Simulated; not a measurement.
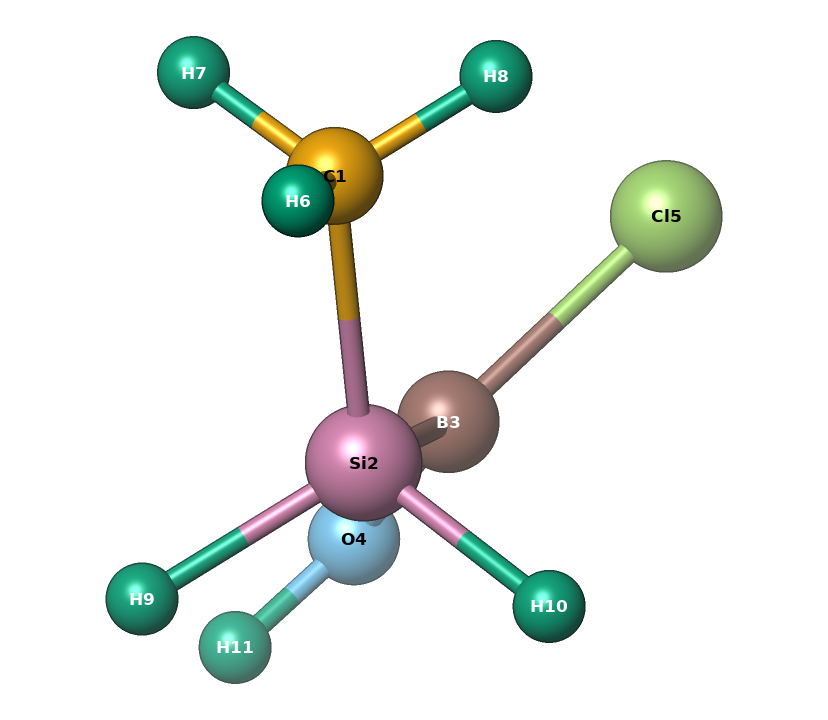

B3 lies behind Si2. The molecule seen a little off the Si2–B3 bond, Si2 in front. Atoms fade into the background with distance from the viewer. The geometry was computed by an optimisation with PBE0-D4/def2-TZVP. No frequency run is at hand to confirm it as a minimum.

**What is the torsion angle C1–Si2–B3–Cl5? The sign is positive where the front bond must turn clockwise to cover the back bond.**

44°, synclinal (gauche).

The PBE0-D4/def2-TZVP relaxation behind this (11 atoms in its input) needed 26 s of wall time on 4 threads of Arm Neoverse V2. The host was shared, and the program was a development build.
